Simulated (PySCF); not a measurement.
# BH₄O (SMILES [BH3-][OH+]) (doublet): what the fields show

```xyz
6

B    -0.3126   -0.1170   -0.1824
O     0.9879   -0.5369   -0.3599
H    -0.4680    1.1490    0.0630
H    -1.1903   -0.6218   -0.8337
H    -0.6425    0.1951    1.0358
H     1.6307   -0.0862    0.1950
```

Geometry: PBE0-D3(BJ)/ma-def2-SVP.

Computed with DFT single point, gas phase, functional PBE0 (PySCF 2.14.0, density-fitted response routines).

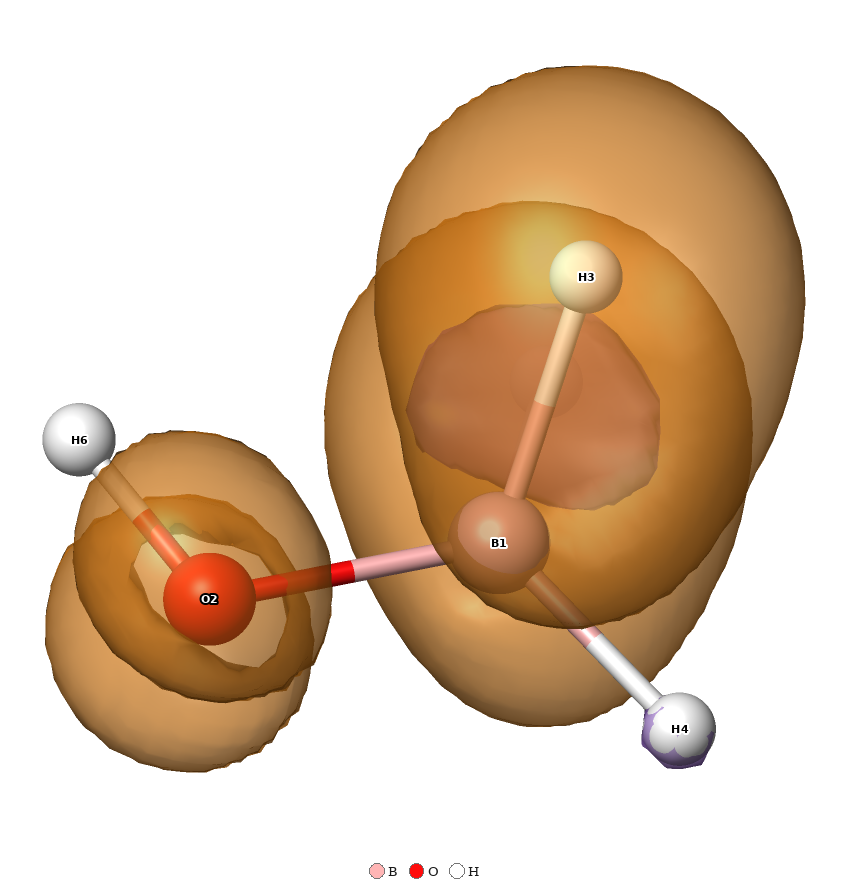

Figure 1. Isosurfaces of the spin density (α minus β) at +0.02 (orange) and −0.02 e/Å³ (purple), seen at a tilt.

> Where is the unpaired spin?

The unpaired spin (1 electron) lies mostly on B1 (about 0.3), H3 (about 0.3), H5 (about 0.3) and O2 (about 0.2), in electrons by Hirshfeld's partition.

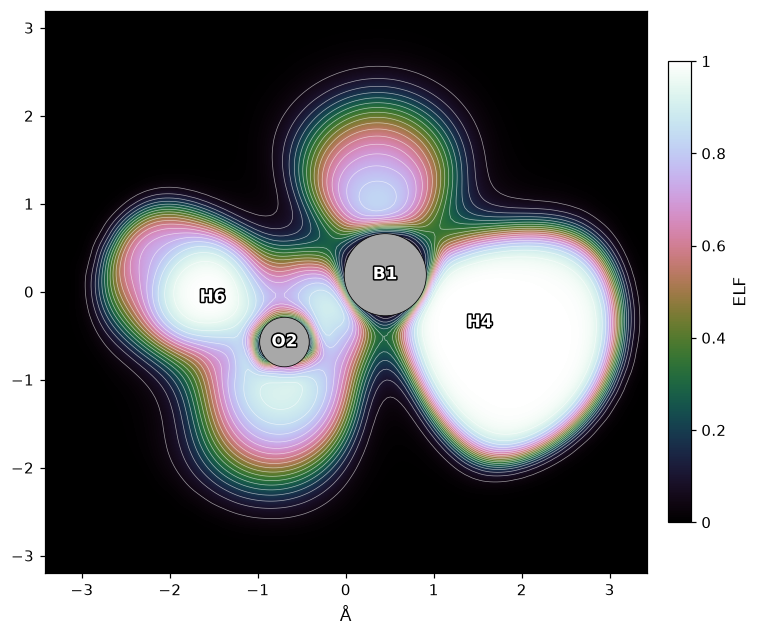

Figure 2. Electron localisation function on the plane of atoms B1, O2 and H6. Grey discs cover the atomic cores.

> What does the map show?

Atoms in the plane: B, O and H. B–O (1.38 Å): the ELF peaks at about 0.90 between the atoms: a short, strongly polar bond. O–H (0.96 Å): the ELF climbs to about 1 towards the hydrogen, as it does in any bond to H: a covalent bond by its length. B–H (1.20 Å): the ELF climbs to about 1 towards the hydrogen (a covalent bond by its length). The ELF also peaks beside O2, away from the bonds: non-bonding electrons, paired or unpaired.

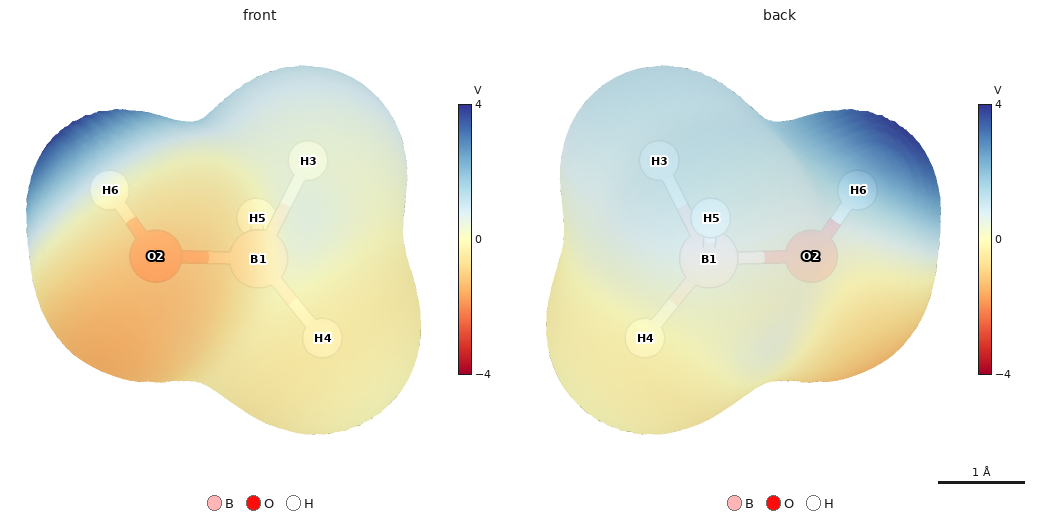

Figure 3. The electrostatic potential painted on the density surface at 0.004 e/bohr³, seen from the front and from behind; the colour scale runs from red (negative) to blue (positive).

> Describe the electrostatic potential map.

The most negative region (about −1.5 V) lies over O2, the most positive (about +3.8 V) over H6. O2 is a likely acceptor of a hydrogen bond.

> How polar is the molecule by this calculation?

Its dipole moment is 2.25 D.

Timing: the PySCF run behind this (6 atoms in its input) needed 1.9 s of wall time on one thread of Intel Xeon 6975P-C, with a peak memory of 0.38 GiB. The host was shared with other jobs, which can slow a run.
